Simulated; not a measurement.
A series of calculations on C2H9NSi2

## 1. Relaxation

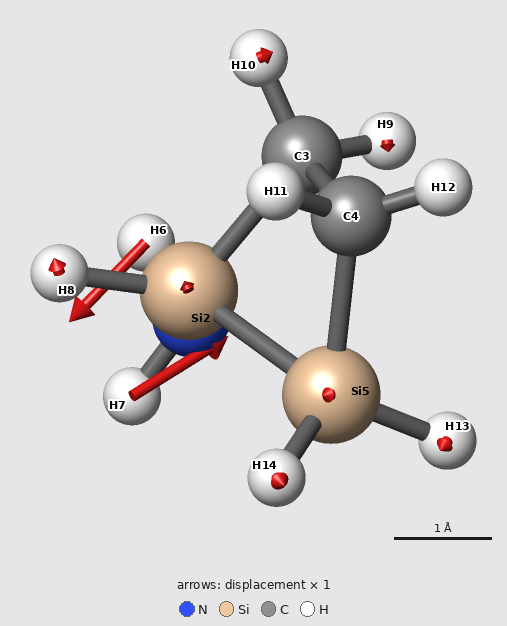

This is a relaxation of C$_{2}$H$_{9}$NSi$_{2}$. The starting structure is drawn; red arrows show the displacements, at their true length. The two geometries are superimposed by the best rigid fit.

The picture is a ball-and-stick view, seen from a free direction.

The run was meant to prepare an end point of a later path (torsion) calculation, from a guessed geometry; whether the relaxed structure still is that end point isn't judged here.

The calculation used RKS B3LYP-D4/def2-SVP. Settings: no spin polarisation; force threshold 0.015 eV/Å; at most 40 steps.

Question: Which element moves most?

Answer: Hydrogen: up to 1.26 Å, against 0.39 Å for nitrogen.

Question: What did the optimiser do to the structure, and how much energy did it gain?

Answer: The largest move after the best rigid fit is that of an H atom, 1.26 Å. By element the largest moves are H 1.26 Å, N 0.39 Å, Si 0.13 Å, C 0.07 Å. Some distances before and after: Si–Si 2.249 → 2.361 Å, N–Si 1.649 → 1.730 Å, C–H 1.166 → 1.104 Å, H–Si 1.434 → 1.495 Å. Bond angles that change, for instance: H–N–H 100.3° → 111.4°, Si–Si–H 116.4° → 127.1°, N–Si–Si 119.1° → 129.4°. The energy falls by 0.779 eV in 17 accepted moves (19 points after the start). The largest force component goes from 4.7 to 0.013 eV/Å. The line search rejected the trial steps at points 3, 8 of the run, counted from 0.

## 2. Relaxation

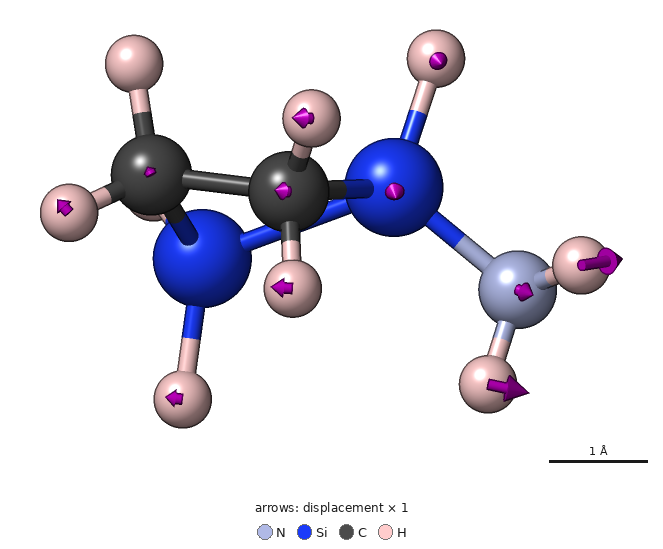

This is a relaxation of C2H9NSi2. The starting structure is drawn; purple arrows show the displacements, at their true length. The two geometries are superimposed by the best rigid fit.

Style: ball-and-stick. Shown from a free direction.

The run was meant to prepare an end point of a later path (torsion) calculation, from a guessed geometry; whether the relaxed structure still is that end point isn't judged here.

Theory: RKS B3LYP-D4/def2-SVP. (no spin polarisation; force threshold 0.015 eV/Å; at most 40 steps)

Which element moves most?

Answer. Hydrogen: up to 0.62 Å, against 0.21 Å for silicon.

Describe the change and its energy.

Answer. The energy falls by 18.3 kcal/mol in 8 geometry steps. Largest force component: 4.6 eV/Å at the start, 0.0043 eV/Å at the end. An H atom moves most after the best rigid fit: 0.62 Å. By element the largest moves are H 0.62 Å, Si 0.21 Å, N 0.21 Å, C 0.18 Å. Some distances before and after: Si–Si 2.249 → 2.349 Å, N–Si 1.649 → 1.727 Å, C–H 1.166 → 1.104 Å, H–Si 1.434 → 1.495 Å. Among the angles between lasting bonds that change: H–N–H 100.3° → 112.1°, N–Si–C 112.2° → 122.9°, Si–N–H 112.1° → 122.6°. Cost: 37 s on 2 threads of Arm Neoverse V1, on a shared host, peak memory 0.3 GiB.

## 3. Path

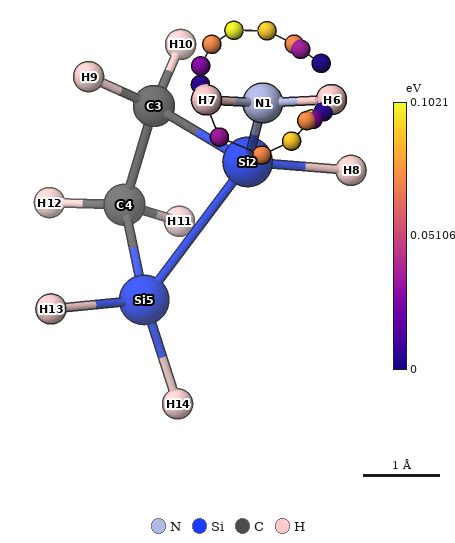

A search for the minimum-energy path of C2H9NSi2 by the nudged elastic band. Images are numbered from 0 (start) to 8 (end). The start is drawn whole; smaller spheres mark the moving atoms (H) in the later images, joined by lines and coloured by the energy of the image relative to the start. A ball-and-stick model, seen from a free direction.

All numbers below come from RKS B3LYP-D4/def2-SVP. Settings: 7 movable images; climbing image; force threshold 0.05 eV/Å; iteration limit 60; starting path by image-dependent pair potential.

**Describe the path and its energy.**

The motion is a rotation about the N1–Si2 bond by about 160°. No bond forms or breaks between the ends. Among the angles between lasting bonds that change up to the highest image: N1–Si2–H8 105.8° → 112.8°, N1–Si2–C3 118.7° → 114.6°. The two ends have nearly the same energy, and the highest point, image 4, lies 0.102 eV above the start. The band is converged. At the top, the vibrational analysis gives one imaginary mode (212i cm⁻¹), as a transition state must have.

Cost: 7 min on 2 threads of Arm Neoverse V1, with other jobs on the host, peak memory 0.3 GiB.
